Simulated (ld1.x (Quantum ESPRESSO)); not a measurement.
# Pseudopotential generation for Zn

Zinc (Zn, Z = 30), core [Ar] 3d10, reference valence 4s1 4p0 (an ion of charge +1), valence charge 2. Computed at this level: TM potential, PBEsol, scalar-relativistic, made with ld1.x (Quantum ESPRESSO) 7.5.

## The input
```
 &input
   title='Zn', zed=30., rel=1, dft='PBESOL', iswitch=3,
   config='[Ar] 3d10 4s1 4p0 4d-2',
   nld=3, rlderiv=2.90, eminld=-3.0, emaxld=5.0, deld=0.02
 /
 &inputp
   pseudotype=2, tm=.true., lloc=2,
   nlcc=.true., new_core_ps=.true.,
   file_pseudopw='Zn.UPF', file_wfcaegen='ae.wfc', file_wfcncgen='nc.wfc', file_beta='beta', file_chi='chi'
 /
3
4S  1  0   1.00   0.00  2.15  2.15  0.0
4P  2  1   0.00   0.00  2.65  2.65  0.0
4D  3  2  -2.00   0.15  2.45  2.45  0.0
 &test
   configts(1)='4s1 4p0'
 /
```

## Input of the test run
```
 &input
   title='Zn', zed=30., rel=1, dft='PBESOL', iswitch=2,
   config='[Ar] 3d10 4s1 4p0 4d-2'
 /
 &test
   file_pseudo='Zn.UPF', nconf=6,
   configts(1)='4s1 4p0',
   configts(2)='4s2 4p0',
   configts(3)='4s1.5 4p0',
   configts(4)='4s1 4p1',
   configts(5)='4s0 4p2',
   configts(6)='4s0 4p1'
 /
```

Hardware: 1 CPU thread, shared host.

Command:
```bash
ld1.x < Zn.in > Zn.out
```

## Log
```
     Program LD1 v.7.5
     --------------------------- All-electron run ----------------------------

     Zn
     scalar relativistic calculation

     atomic number is 30.00
     dft =PBESOL   lsd =0 sic =0 latt =0  beta=0.20 tr2=1.0E-14
     Exchange-correlation= PBESOL
                           (   1   4  10   8   0   0   0)
     mesh =1201 r(mesh) =  99.36527 a.u. xmin = -7.00 dx = 0.01250
     1 Ry =  13.60569312 eV, c = 137.03599908

     n l     nl                  e(Ry)          e(Ha)          e(eV)
     1 0     1S 1( 2.00)      -700.2181      -350.1091     -9526.9528
     2 0     2S 1( 2.00)       -85.7570       -42.8785     -1166.7835
     2 1     2P 1( 6.00)       -74.4532       -37.2266     -1012.9877
     3 0     3S 1( 2.00)       -10.1865        -5.0933      -138.5949
     3 1     3P 1( 6.00)        -6.8311        -3.4156       -92.9424
     3 2     3D 1(10.00)        -1.4547        -0.7273       -19.7920
     4 0     4S 1( 1.00)        -1.0279        -0.5139       -13.9846
     4 1     4P 1( 0.00)        -0.5666        -0.2833        -7.7086

     final scf error:  3.9E-15 reached in  28 iterations

     Etot =   -3588.475779 Ry,   -1794.237890 Ha,  -48823.700232 eV

     Ekin =    3645.269627 Ry,    1822.634813 Ha,   49596.419889 eV
     Encl =   -8630.348858 Ry,   -4315.174429 Ha, -117421.878106 eV
     Eh   =    1536.321844 Ry,     768.160922 Ha,   20902.723551 eV
     Exc  =    -139.718392 Ry,     -69.859196 Ha,   -1900.965567 eV

     normalization and overlap integrals

     s(1S/1S) =  1.000000  <r> =   0.0503  <r2> =    0.0034  r(max) =   0.0329
     s(2S/2S) =  1.000000  <r> =   0.2264  <r2> =    0.0604  r(max) =   0.1894
     s(2P/2P) =  1.000000  <r> =   0.1984  <r2> =    0.0482  r(max) =   0.1513
     s(3S/3S) =  1.000000  <r> =   0.6819  <r2> =    0.5376  r(max) =   0.5908
     s(3P/3P) =  1.000000  <r> =   0.7141  <r2> =    0.6030  r(max) =   0.5908
     s(3D/3D) =  1.000000  <r> =   0.8969  <r2> =    1.0764  r(max) =   0.5691
     s(4S/4S) =  1.000000  <r> =   2.3903  <r2> =    6.5813  r(max) =   1.9864
     s(4P/4P) =  1.000000  <r> =   3.1352  <r2> =   11.4580  r(max) =   2.5189

     ------------------------ End of All-electron run ------------------------

     --------------------- Generating NC pseudopotential ---------------------

      Generating local pot.: lloc=2, matching radius rcloc =   2.4500

      Computing core charge for nlcc:

       r > 1.96 : true rho core
      Core charge pseudized with two Bessel functions
      Integrated core pseudo-charge :   4.74

      Wfc   4S  rcut= 2.168  Using Troullier-Martins method

      Wfc   4P  rcut= 2.648  Using Troullier-Martins method

     ------------------- End of pseudopotential generation -------------------

     --------------------------- All-electron run ----------------------------

     Zn
     scalar relativistic calculation

     atomic number is 30.00
     dft =PBESOL   lsd =0 sic =0 latt =0  beta=0.20 tr2=1.0E-14
     Exchange-correlation= PBESOL
                           (   1   4  10   8   0   0   0)
     mesh =1201 r(mesh) =  99.36527 a.u. xmin = -7.00 dx = 0.01250
     1 Ry =  13.60569312 eV, c = 137.03599908

     n l     nl                  e(Ry)          e(Ha)          e(eV)
     1 0     1S 1( 2.00)      -700.2181      -350.1091     -9526.9528
     2 0     2S 1( 2.00)       -85.7570       -42.8785     -1166.7835
     2 1     2P 1( 6.00)       -74.4532       -37.2266     -1012.9877
     3 0     3S 1( 2.00)       -10.1865        -5.0933      -138.5949
     3 1     3P 1( 6.00)        -6.8311        -3.4156       -92.9424
     3 2     3D 1(10.00)        -1.4547        -0.7273       -19.7920
     4 0     4S 1( 1.00)        -1.0279        -0.5139       -13.9846
     4 1     4P 1( 0.00)        -0.5666        -0.2833        -7.7086

     final scf error:  3.9E-15 reached in  28 iterations

     Etot =   -3588.475779 Ry,   -1794.237890 Ha,  -48823.700232 eV

     Ekin =    3645.269627 Ry,    1822.634813 Ha,   49596.419889 eV
     Encl =   -8630.348858 Ry,   -4315.174429 Ha, -117421.878106 eV
     Eh   =    1536.321844 Ry,     768.160922 Ha,   20902.723551 eV
     Exc  =    -139.718392 Ry,     -69.859196 Ha,   -1900.965567 eV

     normalization and overlap integrals

     s(1S/1S) =  1.000000  <r> =   0.0503  <r2> =    0.0034  r(max) =   0.0329
     s(2S/2S) =  1.000000  <r> =   0.2264  <r2> =    0.0604  r(max) =   0.1894
     s(2P/2P) =  1.000000  <r> =   0.1984  <r2> =    0.0482  r(max) =   0.1513
     s(3S/3S) =  1.000000  <r> =   0.6819  <r2> =    0.5376  r(max) =   0.5908
     s(3P/3P) =  1.000000  <r> =   0.7141  <r2> =    0.6030  r(max) =   0.5908
     s(3D/3D) =  1.000000  <r> =   0.8969  <r2> =    1.0764  r(max) =   0.5691
     s(4S/4S) =  1.000000  <r> =   2.3903  <r2> =    6.5813  r(max) =   1.9864
     s(4P/4P) =  1.000000  <r> =   3.1352  <r2> =   11.4580  r(max) =   2.5189

     ------------------------ End of All-electron run ------------------------

     Computing logarithmic derivative in   2.90831
     Computing logarithmic derivative in   2.90831
     Computing the partial wave expansion
     R is outside the sphere for l=    0 j= 0.00
     R is outside the sphere for l=    1 j= 0.00
       no projector for channel:   2

     ---------------------- Testing the pseudopotential ----------------------

     Zn
     scalar relativistic calculation

     atomic number is 30.00   valence charge is  2.00
     dft =PBESOL   lsd =0 sic =0 latt =0  beta=0.20 tr2=1.0E-14
     mesh =1201 r(mesh) =  99.36527 xmin = -7.00 dx = 0.01250

     n l     nl             e AE (Ry)        e PS (Ry)    De AE-PS (Ry)
     1 0     4S   1( 1.00)       -1.02785       -1.02785        0.00000
     2 1     4P   1( 0.00)       -0.56657       -0.56657        0.00000

     eps = 3.1E-15  iter =  3

     Etot =   -3588.475779 Ry,   -1794.237890 Ha,  -48823.700232 eV
     Etotps =    -5.963972 Ry,      -2.981986 Ha,     -81.143980 eV

     Ekin =       0.432227 Ry,       0.216114 Ha,       5.880749 eV
     Encl =      -1.593633 Ry,      -0.796817 Ha,     -21.682487 eV
     Ehrt =       0.377275 Ry,       0.188638 Ha,       5.133089 eV
     Ecxc =      -5.193691 Ry,      -2.596845 Ha,     -70.663762 eV
     (Ecc =      -4.599035 Ry,      -2.299518 Ha,     -62.573060 eV)
     Epseu=       0.013850 Ry,       0.006925 Ha,       0.188433 eV

     ---------------------- End of pseudopotential test ----------------------
```

## Output of the test run (extracts)
```
     ---------------------- Testing the pseudopotential ----------------------

     Zn
     scalar relativistic calculation

     atomic number is 30.00   valence charge is  2.00
     dft =PBESOL   lsd =0 sic =0 latt =0  beta=0.20 tr2=1.0E-14
     mesh =1201 r(mesh) =  99.36527 xmin = -7.00 dx = 0.01250

     n l     nl             e AE (Ry)        e PS (Ry)    De AE-PS (Ry)
     1 0     4S   1( 1.00)       -1.02785       -1.02785        0.00000
     2 1     4P   1( 0.00)       -0.56657       -0.56657        0.00000

     eps = 2.7E-16  iter =  3

     Etot =   -3588.475779 Ry,   -1794.237890 Ha,  -48823.700231 eV
     Etotps =    -5.963972 Ry,      -2.981986 Ha,     -81.143979 eV

     Ekin =       0.432227 Ry,       0.216114 Ha,       5.880750 eV
     Encl =      -1.593633 Ry,      -0.796817 Ha,     -21.682488 eV
     Ehrt =       0.377275 Ry,       0.188638 Ha,       5.133089 eV
     Ecxc =      -5.193691 Ry,      -2.596845 Ha,     -70.663763 eV
     (Ecc =      -4.599035 Ry,      -2.299518 Ha,     -62.573060 eV)
     Epseu=       0.013850 Ry,       0.006925 Ha,       0.188433 eV

     ---------------------- End of pseudopotential test ----------------------

     ---------------------- Testing the pseudopotential ----------------------

     Zn
     scalar relativistic calculation

     atomic number is 30.00   valence charge is  2.00
     dft =PBESOL   lsd =0 sic =0 latt =0  beta=0.20 tr2=1.0E-14
     mesh =1201 r(mesh) =  99.36527 xmin = -7.00 dx = 0.01250

     n l     nl             e AE (Ry)        e PS (Ry)    De AE-PS (Ry)
     1 0     4S   1( 2.00)       -0.44082       -0.42564       -0.01519  !
     2 1     4P   1( 0.00)       -0.07904       -0.07430       -0.00473

     eps = 4.2E-15  iter = 14

     Etot =   -3589.203378 Ry,   -1794.601689 Ha,  -48833.599715 eV
     Etotps =    -6.682105 Ry,      -3.341053 Ha,     -90.914670 eV
     dEtot_ae =      -0.727599 Ry
     dEtot_ps =      -0.718133 Ry,   Delta E=      -0.009466 Ry

     Ekin =       0.659830 Ry,       0.329915 Ha,       8.977443 eV
     Encl =      -3.007058 Ry,      -1.503529 Ha,     -40.913113 eV
     Ehrt =       1.358374 Ry,       0.679187 Ha,      18.481614 eV
     Ecxc =      -5.715093 Ry,      -2.857547 Ha,     -77.757806 eV
     (Ecc =      -4.599035 Ry,      -2.299518 Ha,     -62.573060 eV)
     Epseu=       0.021843 Ry,       0.010922 Ha,       0.297192 eV

     ---------------------- End of pseudopotential test ----------------------

     ---------------------- Testing the pseudopotential ----------------------

     Zn
     scalar relativistic calculation

     atomic number is 30.00   valence charge is  2.00
     dft =PBESOL   lsd =0 sic =0 latt =0  beta=0.20 tr2=1.0E-14
     mesh =1201 r(mesh) =  99.36527 xmin = -7.00 dx = 0.01250

     n l     nl             e AE (Ry)        e PS (Ry)    De AE-PS (Ry)
     1 0     4S   1( 1.50)       -0.72436       -0.71383       -0.01053  !
     2 1     4P   1( 0.00)       -0.30877       -0.30354       -0.00522  !

     eps = 5.5E-15  iter = 11

     Etot =   -3588.913068 Ry,   -1794.456534 Ha,  -48829.649846 eV
     Etotps =    -6.398444 Ry,      -3.199222 Ha,     -87.055265 eV
     dEtot_ae =      -0.437289 Ry
     dEtot_ps =      -0.434471 Ry,   Delta E=      -0.002817 Ry

     Ekin =       0.571017 Ry,       0.285509 Ha,       7.769085 eV
     Encl =      -2.329206 Ry,      -1.164603 Ha,     -31.690461 eV
     Ehrt =       0.809146 Ry,       0.404573 Ha,      11.008992 eV
     Ecxc =      -5.467971 Ry,      -2.733985 Ha,     -74.395533 eV
     (Ecc =      -4.599035 Ry,      -2.299518 Ha,     -62.573060 eV)
     Epseu=       0.018570 Ry,       0.009285 Ha,       0.252653 eV

     ---------------------- End of pseudopotential test ----------------------

     ---------------------- Testing the pseudopotential ----------------------

     Zn
     scalar relativistic calculation

     atomic number is 30.00   valence charge is  2.00
     dft =PBESOL   lsd =0 sic =0 latt =0  beta=0.20 tr2=1.0E-14
     mesh =1201 r(mesh) =  99.36527 xmin = -7.00 dx = 0.01250

     n l     nl             e AE (Ry)        e PS (Ry)    De AE-PS (Ry)
     1 0     4S   1( 1.00)       -0.54469       -0.53812       -0.00657  !
     2 1     4P   1( 1.00)       -0.15388       -0.15150       -0.00238

     eps = 1.7E-15  iter =  8

     Etot =   -3588.826618 Ry,   -1794.413309 Ha,  -48828.473630 eV
     Etotps =    -6.312519 Ry,      -3.156259 Ha,     -85.886190 eV
     dEtot_ae =      -0.350838 Ry
     dEtot_ps =      -0.348546 Ry,   Delta E=      -0.002292 Ry

     Ekin =       0.769010 Ry,       0.384505 Ha,      10.462912 eV
     Encl =      -2.658856 Ry,      -1.329428 Ha,     -36.175574 eV
     Ehrt =       1.139109 Ry,       0.569555 Ha,      15.498370 eV
     Ecxc =      -5.515418 Ry,      -2.757709 Ha,     -75.041088 eV
     (Ecc =      -4.599035 Ry,      -2.299518 Ha,     -62.573060 eV)
     Epseu=      -0.046364 Ry,      -0.023182 Ha,      -0.630811 eV

     ---------------------- End of pseudopotential test ----------------------

     ---------------------- Testing the pseudopotential ----------------------

     Zn
     scalar relativistic calculation

     atomic number is 30.00   valence charge is  2.00
     dft =PBESOL   lsd =0 sic =0 latt =0  beta=0.20 tr2=1.0E-14
     mesh =1201 r(mesh) =  99.36527 xmin = -7.00 dx = 0.01250

     n l     nl             e AE (Ry)        e PS (Ry)    De AE-PS (Ry)
     1 0     4S   1( 0.00)       -0.62447       -0.62519        0.00073
     2 1     4P   1( 2.00)       -0.21070       -0.21026       -0.00044

     eps = 2.7E-15  iter =  7

     Etot =   -3588.424042 Ry,   -1794.212021 Ha,  -48822.996307 eV
     Etotps =    -5.911349 Ry,      -2.955674 Ha,     -80.427995 eV
     dEtot_ae =       0.051737 Ry
     dEtot_ps =       0.052624 Ry,   Delta E=      -0.000886 Ry

     Ekin =       0.931672 Ry,       0.465836 Ha,      12.676041 eV
     Encl =      -2.355803 Ry,      -1.177901 Ha,     -32.052332 eV
     Ehrt =       1.012979 Ry,       0.506489 Ha,      13.782280 eV
     Ecxc =      -5.354835 Ry,      -2.677418 Ha,     -72.856248 eV
     (Ecc =      -4.599035 Ry,      -2.299518 Ha,     -62.573060 eV)
     Epseu=      -0.145361 Ry,      -0.072681 Ha,      -1.977737 eV

     ---------------------- End of pseudopotential test ----------------------

     ---------------------- Testing the pseudopotential ----------------------

     Zn
     scalar relativistic calculation

     atomic number is 30.00   valence charge is  2.00
     dft =PBESOL   lsd =0 sic =0 latt =0  beta=0.20 tr2=1.0E-14
     mesh =1201 r(mesh) =  99.36527 xmin = -7.00 dx = 0.01250

     n l     nl             e AE (Ry)        e PS (Ry)    De AE-PS (Ry)
     1 0     4S   1( 0.00)       -1.10961       -1.11989        0.01028  !
     2 1     4P   1( 1.00)       -0.63646       -0.64184        0.00538  !

     eps = 7.3E-15  iter =  8

     Etot =   -3588.008485 Ry,   -1794.004242 Ha,  -48817.342364 eV
     Etotps =    -5.494203 Ry,      -2.747102 Ha,     -74.752440 eV
     dEtot_ae =       0.467295 Ry
     dEtot_ps =       0.469769 Ry,   Delta E=      -0.002475 Ry

     Ekin =       0.618998 Ry,       0.309499 Ha,       8.421893 eV
     Encl =      -1.285508 Ry,      -0.642754 Ha,     -17.490221 eV
     Ehrt =       0.296171 Ry,       0.148086 Ha,       4.029612 eV
     Ecxc =      -5.014857 Ry,      -2.507428 Ha,     -68.230604 eV
     (Ecc =      -4.599035 Ry,      -2.299518 Ha,     -62.573060 eV)
     Epseu=      -0.109007 Ry,      -0.054504 Ha,      -1.483122 eV

     ---------------------- End of pseudopotential test ----------------------
```

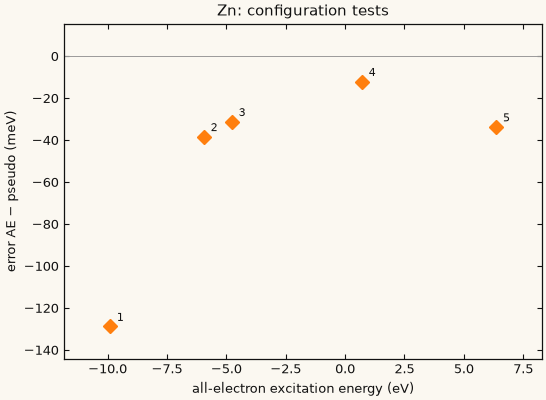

**Figure 1.** Errors, all-electron minus pseudo, of the energies of valence configurations relative to the unpolarised reference 4s1 4p0. Points: 1 = 4s2 4p0; 2 = 4s1.5 4p0; 3 = 4s1 4p1; 4 = 4s0 4p2; 5 = 4s0 4p1.

- Worst configuration: 4s2 4p0 (neutral): the error is -129 meV on an all-electron energy of -9.90 eV relative to the reference, or 1.3 %.
- Configurations within 10 meV and within 50 meV: 0 and 4 of 5. The potential isn't sound: its ghost test gives ghost state below the valence levels: p at -207.7 eV.

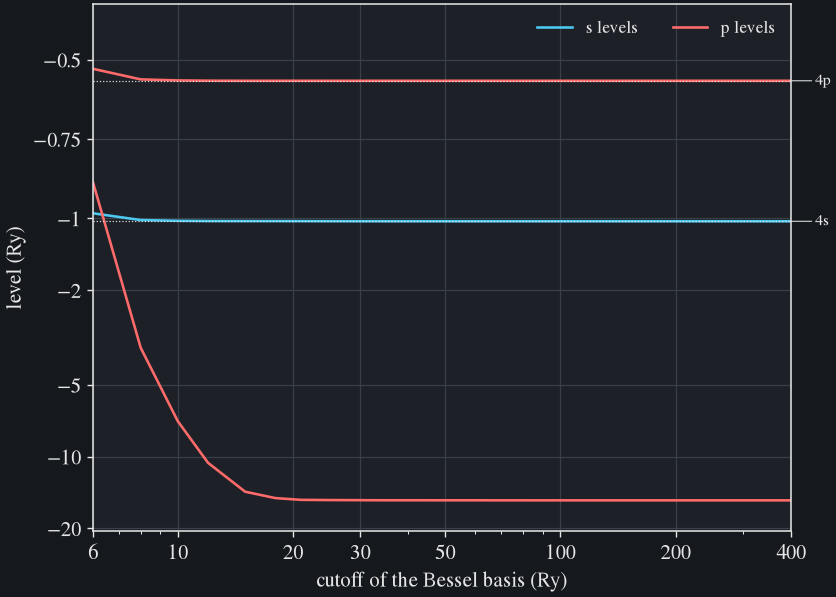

**Figure 2.** The pseudo-atom Hamiltonian at the reference potential is diagonalised in spherical Bessel functions (20 bohr box) up to the cutoff. Curves: the lowest levels of each channel that holds a bound state. Dotted lines: the all-electron valence levels.

- Ghost states: ghost state below the valence levels: p at -207.7 eV. A ghost is a state of the pseudo-atom that lies below a valence level of its channel, or is bound in a channel without one, and matches no all-electron valence level; bound levels above the valence ones can be real empty states. In Ry: p -15.27.
- All-electron valence levels: 4s: -1.03 Ry; 4p: -0.57 Ry.
- Onset of the ghost: the lowest p curve lies clearly below the lowest valence level of its channel already at the lowest cutoff, 6 Ry, and ends at -15.27 Ry.

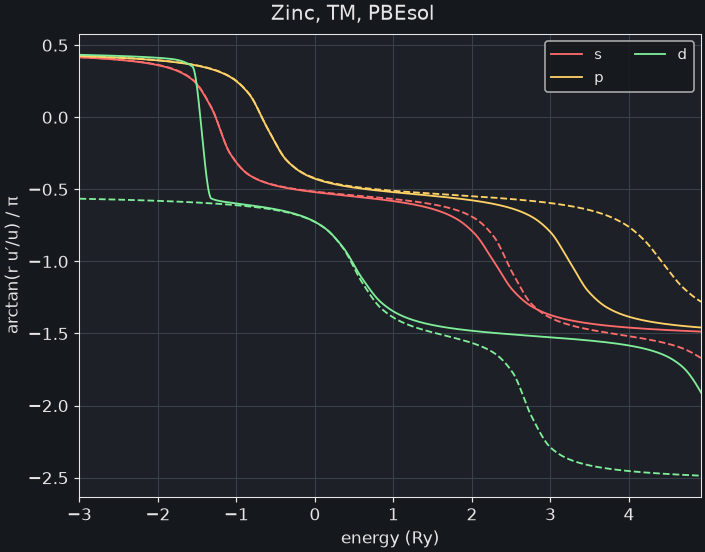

**Figure 3.** Unwrapped phase arctan(r u′/u) in units of π against energy, all-electron (solid) and pseudo (dashed); the pseudo phase is matched to the all-electron one at the reference energy. Here u = r R(r). A near-vertical step is a level narrower than the spacing of the points behind the curves.

- Ghost states: Going away from the reference energies, the phases part by more than π/2 in: p at about 3.4 Ry (above its reference energy, pseudo phase higher); d at about 2.7 Ry (above its reference energy, pseudo phase lower); d at about -1.4 Ry (below its reference energy, pseudo phase lower, at the 3d core level, which only the all-electron atom has). Such a step is either a state that only one of the two atoms has or an ordinary level shifted in energy. The separate test gives: ghost state below the valence levels: p at -207.7 eV. The bound ghosts lie below the range of the plot.
- Range over which the phases agree within 0.05 rad: s: up to about 1.1 Ry; p: up to about 1.5 Ry; d: between about -1.1 and 0.5 Ry.

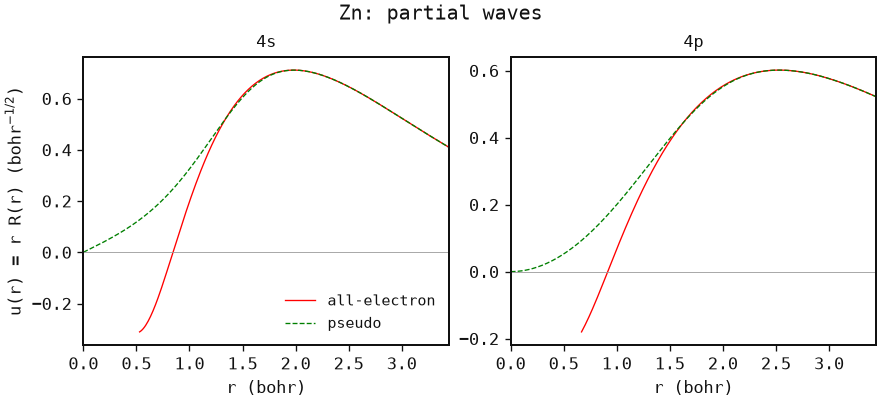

**Figure 4.** All-electron valence functions (solid) with their pseudo partners (dashed). The innermost oscillations of some all-electron curves aren't drawn. Reference configuration 4s1 4p0.

- Matching radii: 4s at 2.15 bohr; 4p at 2.65 bohr. The curves merge smoothly, so the plot gives these only roughly.
- Nodes of the pseudo-waves: 4s has no node; 4p has no node.
- Cutoffs needed: 10 Ry (loose) and 25 Ry (tight), as the cutoffs, on a coarse ladder, from which the occupation-weighted sum of valence levels, in a spherical-Bessel basis at the reference potential, stays within 10 and 1 mRy of its value at 400 Ry.

## Summary

- outcome: generated, with a ghost state
- cutoffs needed: 10 Ry and 25 Ry (the cutoffs, on a coarse ladder, from which the occupation-weighted sum of valence levels, in a spherical-Bessel basis at the reference potential, stays within 10 and 1 mRy of its value at 400 Ry); ghost states and empty shells don't enter this sum
- ghost test: ghost state below the valence levels: p at -207.7 eV (spherical-Bessel basis up to 400 Ry, 20 bohr box)
- largest excitation error: -129 meV (all-electron minus pseudo) for 4s2 4p0, out of 5 test configurations
- range over which the phases arctan(r u′/u) at the test radius agree within 0.05 rad (a looser test near the poles than one of phase shifts): s: up to about 1.1 Ry; p: up to about 1.5 Ry; d: between about -1.1 and 0.5 Ry
- wall time: 1.4 s

## Remarks

The potential has a bound ghost state, so it can't be used as it stands.
